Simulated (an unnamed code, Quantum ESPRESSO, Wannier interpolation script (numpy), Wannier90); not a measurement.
# 1T ScF2 monolayer: intrinsic Hall effects, part 3 of 3

How large a transverse current does the Berry curvature of 1T ScF2 monolayer drive, and how does it follow the filling?

Quantum ESPRESSO and Wannier90; PBE, plane waves, spinors with spin–orbit coupling; Wannier interpolation.

So far. Step 4 (Self-consistent run): The run ends ferromagnetic, in the typed pattern.

### Step 11. Berry-phase sums

Level of this step: Wannier interpolation of PBE plane-wave DFT on spinors with spin-orbit coupling, PseudoDojo norm-conserving fully relativistic potentials; rigid bands, intrinsic parts; majority spin along the axis (Wannier interpolation script (numpy)).

Now the model is summed over the zone. Several meshes show the convergence; the finer ones use the symmetry of the state to skip equivalent points.

A script takes Wannier90's subspace and gauge as they are, with no iterations of its own, and reads the exact spin matrices. Pairs of states closer than 0.02 eV are damped in the spin and orbital sums (the key broadening serves the optics alone). Meshes are rounded to multiples of the Wannier mesh, and the results are averaged over the point group, which imposes its zeros and equalities. The cell holds 15.6 Å along the normal, vacuum included. Logs give S/cm of that cell; tables and results give the sheet's conductance, and components with a current or field along the normal have no meaning. The axis is that of the majority spin, which the programs print as a positive magnetization.

Contents of berry.in:

```
seed = w
model = wannier90
reduce_mesh = true
fermi_energy = 0.99172
temperature = 100
threads = 4
electrons = 17
moments = 0.000 -0.000 0.514  -0.000 0.000 0.030  -0.000 0.000 0.030
meshes = 60 60 1  125 125 1  190 190 1
outer_window = -26.08 23.11
frozen_window = -26.08 3.24
broadening = 0.2
plane = -0.5 -0.5 -0.0  1 0 0  0 1 0
plane_points = 61
node_window = 0.2
node_mesh = 14
```

Launch:

```sh
python berry.py berry.in
```

What it wrote:

```text
Wannier interpolation of Berry-phase quantities

 bands 94, functions 28, k-points 25 (5 5 1), neighbours 8
 states in the outer window: 84 to 93; frozen: 22 to 26
 subspace: Omega_I = 25.7874 A^2 [...]; least singular value of the projections 1.14e-12; [...]; share on the trial orbitals 0.9519
 total spread 34.9519 A^2
   n      centre (A)                     spread (A^2)
   1    0.0000    0.0000    7.8099     3.7620
   2    0.0000    0.0000    7.8100     3.9378
   3    0.0000    0.0000    7.8100     1.0874
   4    0.0000    0.0000    7.8100     1.0983
   5   -0.0128    0.0049    7.8099     1.8213
   6   -0.0033    0.0117    7.8100     1.9881
[...]
sums are averaged over 12 operations of the point group (6 with time reversal)
 Fermi level of the model for 17 electrons at 100 K: 1.0299 eV (+38 meV from the typed one)
 model ready after 1 s

 anomalous Hall conductivity at the Fermi level (S/cm)
   mesh            T = 0: yz          zx          xy    |  T: yz          zx          xy       seconds   points summed
   60   60    1          0.0         0.0         2.7  |         0.0         0.0         2.9       1.4      3600
  125  125    1          0.0         0.0         2.1  |         0.0         0.0         2.3       0.7      1625
  190  190    1          0.0         0.0         2.0  |         0.0         0.0         2.3       1.4      3500
 mesh 60 60 1: spin Hall z:xy x:yz y:zx      -0.3       0.3       0.2; orbital     148.0     -44.4    -296.0; Nernst   0.000   0.000  -0.019
 mesh 125 125 1: spin Hall z:xy x:yz y:zx      -0.3       0.3       0.1; orbital     148.2     -44.4    -296.2; Nernst   0.000   0.000  -0.021
 mesh 190 190 1: spin Hall z:xy x:yz y:zx      -0.3       0.3       0.1; orbital     148.4     -44.4    -296.4; Nernst   0.000   0.000  -0.021
 largest part removed by the averaging on the shifted mesh 60 60 1 (noise of model and mesh): ahc 0, shc 0, ohc 1

 at the Fermi level, T = 100 K: states below 17.000, density of states 1.220 /eV a cell
 anomalous Nernst conductivity yz zx xy (A/(m K)):     0.000     0.000    -0.021
 plasma energies xx yy zz (eV):    0.952    0.952    0.000
 spin moment of the model (muB):    0.000    0.000    0.913
 orbital moment about the atoms (muB):   0.0000   0.0000  -0.0140
 spin Hall conductivity ((hbar/e) S/cm); rows current, columns field
   x        -0.6        0.0        0.0
             0.0        0.6        0.3
             0.0       -0.1        0.0
   y         0.0        0.6       -0.3
             0.6        0.0        0.0
             0.1        0.0        0.0
   z         0.0       -0.3        0.0
             0.3        0.0        0.0
             0.0        0.0        0.0
 orbital (atom-centred) Hall conductivity ((hbar/e) S/cm); rows current, columns field
   x        93.0        0.0        0.0
             0.0      -93.0      -44.4
             0.0      296.4        0.0
   y         0.0      -93.0       44.4
           -93.0        0.0        0.0
          -296.4        0.0        0.0
   z         0.0      148.4        0.0
          -148.4        0.0        0.0
             0.0        0.0        0.0
[...]
curvature map on 61 x 61 points: largest |Omega| x y z (A^2)        0.1        0.1        2.2

 touching points of neighbouring bands within 0.2 eV: 0 found (0 s; the search isn't exhaustive)
    k (fractional)              lower band  E-EF (eV)  Chern number

 done after 7 s
```

Run time: 6.9 s. Hardware: 4 threads of Arm Neoverse V1, shared host; peak memory 0.2 GiB; 18 s of CPU time.

Counting electrons on the dense mesh moves the Fermi energy by +38 meV from the typed one; the mesh and smearing of the self-consistent run and the miss of the model all enter. All sums of the script use the moved value.

The model follows the run's bands within 1.5 eV of the Fermi energy to 36 meV r.m.s. and 203 meV at worst, inside the 50 and 400 meV that were set as limits.

On the meshes from coarse to fine the Hall conductance at 100 K reads 0.012, 0.009 and 0.009 e²/h. The value is small.

On the meshes from coarse to fine the spin Hall component z:xy at 100 K reads -0.001, -0.001 and -0.001 (hbar/e) e²/h. The value is small.

T = 100 K, mesh [190, 190, 1]. Table of anomalous Hall conductivity, xy by shift of the Fermi energy, zero at the neutral filling:

```csv
shift of the Fermi energy (eV),"anomalous Hall conductivity, xy (e²/h)"
-1.4,-0.002
-1.2,-0.002
-1.0,-0.002
-0.8,-0.002
-0.6,-0.00300
-0.4,-0.005
-0.2,-0.008
0.0,0.00900
0.2,-0.513
0.4,0.024
0.6,0.481
0.8,0.115
1.0,-0.371
1.2,0.610
1.4,0.714
```

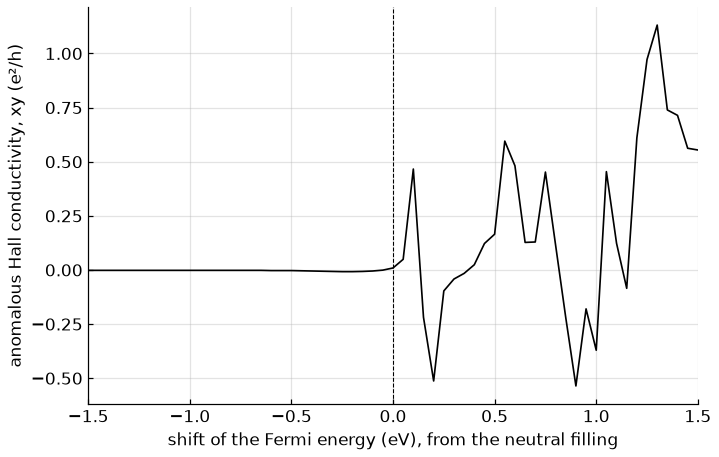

Anomalous Hall conductivity, xy, plotted against shift of the Fermi energy.

T = 100 K, mesh [190, 190, 1]. Spin Hall conductivity, z:xy against shift of the Fermi energy, zero at the neutral filling:

| shift of the Fermi energy (eV) | spin Hall conductivity, z:xy ((hbar/e) e²/h) |
| --- | --- |
| -1.50 | 0.002 |
| -1.25 | 0.002 |
| -1.00 | 0.002 |
| -0.75 | 0.002 |
| -0.50 | 0.002 |
| -0.25 | 0.005 |
| 0.00 | -0.00100 |
| 0.25 | 0.045 |
| 0.50 | 0.002 |
| 0.75 | 0.05 |
| 1.00 | 0.256 |
| 1.25 | 0.242 |
| 1.50 | 0.271 |

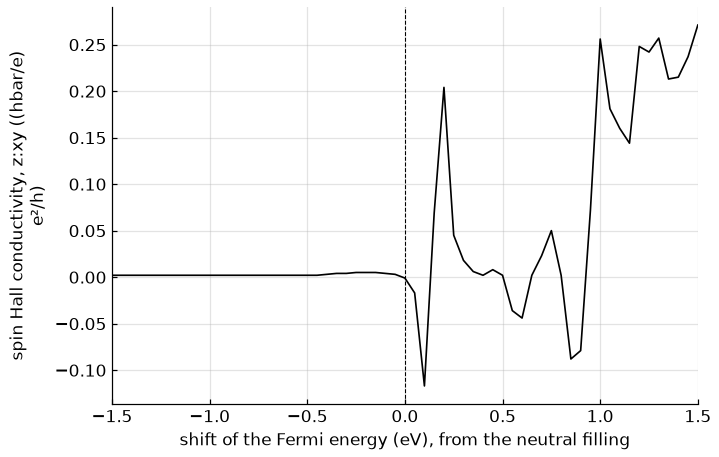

Spin Hall conductivity, z:xy against shift of the Fermi energy.

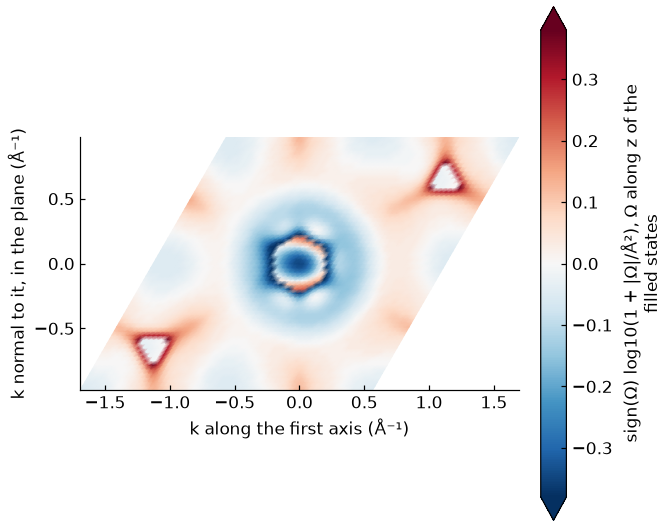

Sign(Ω) log10(1 + |Ω|/Å²), Ω along z of the filled states over k along [1.0, 0.0, 0.0] and k along [0.0, 1.0, 0.0].

### Step 12. Spin Hall conductivity by postw90

postw90 gives one component by its own formula, as a check of size and sign.

Contents of w.win:

```
(the same file with)
berry = true
berry_task = shc
shc_method = qiao
berry_kmesh = 55 55 1
shc_alpha = 1
shc_beta = 2
shc_gamma = 3
kubo_adpt_smr = false
kubo_smr_fixed_en_width = 0.02
fermi_energy_min = -0.0083
fermi_energy_max = 1.9917
fermi_energy_step = 0.1
```

Launch:

```sh
OMP_NUM_THREADS=1 mpirun -n 4 postw90.x w > shc.out
```

What it wrote:

```text
[excerpt: banners, tables of k-points and intermediate centres left out]
                                    SYSTEM
                                    ------
                              Lattice Vectors (Ang)
                    a_1     3.216297  -0.000000   0.000000
                    a_2    -1.608148   2.785395   0.000000
                    a_3     0.000000   0.000000  15.620000
                   Unit Cell Volume:     139.93422  (Ang^3)
                        Reciprocal-Space Vectors (Ang^-1)
                    b_1     1.953546   1.127881  -0.000000
                    b_2     0.000000   2.255761  -0.000000
                    b_3    -0.000000  -0.000000   0.402253
 *----------------------------------------------------------------------------*
 |   Site       Fractional Coordinate          Cartesian Coordinate (Ang)     |
 +----------------------------------------------------------------------------+
 | sc   1   0.00000   0.00000   0.50000   |    0.00000   0.00000   7.81000    |
 | f    1   0.33333   0.66667   0.57413   |   -0.00000   1.85693   8.96786    |
 | f    2   0.66667   0.33333   0.42587   |    1.60815   0.92846   6.65214    |
 *----------------------------------------------------------------------------*
 *-------------------------------- POSTW90 -----------------------------------*
 |  Number of Wannier Functions               :                28             |
 |  Number of electrons per state             :                 1             |
 |  Scissor shift applied to conduction bands :             0.000             |
 |  Number of valence bands                   :       not defined             |
 |  Fermi energy     :      21 steps from   -0.008 to    1.992 eV             |
 |  Output verbosity (1=low, 5=high)          :                 1             |
[... cut ...]
 | Completeness relation is fully satisfied [Eq. (B1), PRB 56, 12847 (1997)]  |
 +----------------------------------------------------------------------------+
 |                  b_k Vectors (Ang^-1) and Weights (Ang^2)                  |
 |                  ----------------------------------------                  |
 |            No.         b_k(x)      b_k(y)      b_k(z)        w_b           |
 |            ---        --------------------------------     --------        |
 +----------------------------------------------------------------------------+
 |                           b_k Directions (Ang^-1)                          |
 |                           -----------------------                          |
 |            No.           x           y           z                         |
 |            ---        --------------------------------                     |
 +----------------------------------------------------------------------------+
 Reading restart information from file w.chk :
 written on   at 21:34:03 ... done
 Reading overlaps from w.mmn in get_AA_R
 Computed and read Wannier centres different. This can happen for guiding_centres=T
 Reading spin matrices from w.spn in get_SS_R : Created
 Reading spin matrices from w.spn in get_SHC_R : Created
 Reading overlaps from w.mmn in get_SHC_R
 Properties calculated in module  b e r r y
   * Spin Hall Conductivity
     Qiao's SHC (Phys.Rev.B 98.214402)
     Fermi energy scan
 Calculation started
   k-points       wall      diff
 Interpolation grid: 55 55 1
 Using fixed smearing
       fixed smearing width    0.020 eV
 Output data files related to Spin Hall conductivity:
   * w-shc-fermiscan.dat
 All done: postw90 exiting
```

T = 0 K, mesh [55, 55, 1]. Table of spin Hall conductivity, z:xy by shift of the Fermi energy, zero at the Fermi energy typed for the model:

| shift of the Fermi energy (eV) | spin Hall conductivity, z:xy ((hbar/e) e²/h) |
| --- | --- |
| -1.000 | 0.004 |
| -0.900 | 0.004 |
| -0.800 | 0.004 |
| -0.700 | 0.005 |
| -0.600 | 0.005 |
| -0.500 | 0.005 |
| -0.400 | 0.007 |
| -0.300 | 0.012 |
| -0.200 | 0.019 |
| -0.100 | 0.014 |
| 0.000 | -0.013 |
| 0.100 | -0.122 |
| 0.200 | -0.177 |
| 0.300 | 0.027 |
| 0.400 | -0.004 |
| 0.500 | -0.006 |
| 0.600 | -0.125 |
| 0.700 | 0.012 |
| 0.800 | 0.145 |
| 0.900 | -0.198 |
| 1.000 | 0.271 |

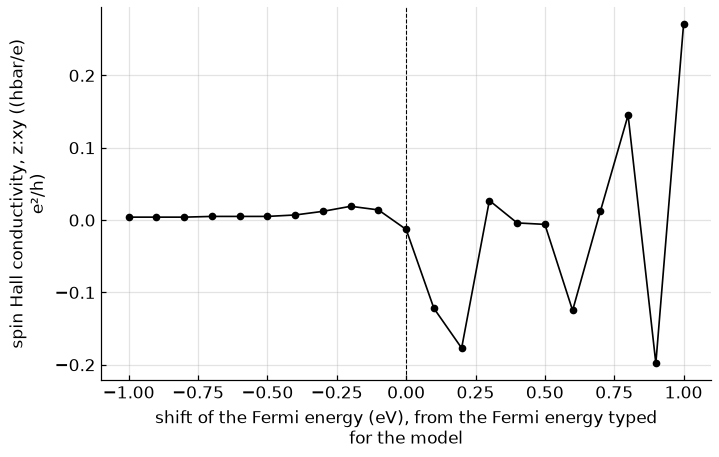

Spin Hall conductivity, z:xy, plotted against shift of the Fermi energy.

The scan is centred on the Fermi energy typed for the model. At zero temperature and on this coarse mesh it is a rough check: at zero shift it gives -0.013 against -0.001 from the script's dense sum, whose Fermi energy is moved by +38 meV.

### Step 13. Summary of results

| Item | Value |
| --- | --- |
| state | ferromagnetic |
| anomalous Hall conductivity at 100 K, σ_xy | 0.009 e²/h |
| anomalous Nernst conductivity at 100 K | -0.032 nA/K, in doubt |
| spin Hall conductivity z:xy (spin:current,field) at 100 K | -0.001 (hbar/e) e²/h |
| Wannier functions | 28, miss along the path 36 meV r.m.s. near the Fermi energy |

What this shows: At 100 K the intrinsic Hall conductivity of the sheet is 0.009 e²/h (in doubt, see below). The spin Hall conductivity z:xy is -0.001 (hbar/e) e²/h. In doubt: the Hall value (a trial orbital is missing at some k-point), the Nernst value (a trial orbital is missing at some k-point) and the spin Hall value (a trial orbital is missing at some k-point). A shift of the Fermi energy by ±0.1 eV moves the largest component between -0.005 and 0.466 e²/h, so doping, disorder or another functional can change it much. The curvature on the map reaches about 2.1 Å². In the results only the spin Hall component with the spin along the moments is given; where spin–orbit splittings are small, it also hangs on the damping of close pairs (0.02 eV here). Only the intrinsic part is computed; wherever there are carriers, scattering adds side-jump and skew parts of either sign. The typed magnetic state was kept; it was not shown to be the lowest, and a real sample may order otherwise. Without a Hubbard U, semilocal functionals describe the d shells of such compounds poorly.

[Logs and program files are shortened in this print: banners, set-up blocks, solver, clock and traceback lines can be left out without a mark of their own.]

[Logs are printed without paths, hosts, clocks, repeated set-up lines and the standing remarks that a program may print on its own settings, such as how far it seeks lower states.]

[Hosts, paths, dates, database ids (printed as entryN), source tags and the programs' standing remarks are cut or masked in the printed files.]

[Where a cell is said to come from a database of computed structures, the database is the Materials Project.]

[Lattice constants of own cells that a recipe calls measured were typed without a cited source.]

[This study's Quantum ESPRESSO runs used version 7.5.]
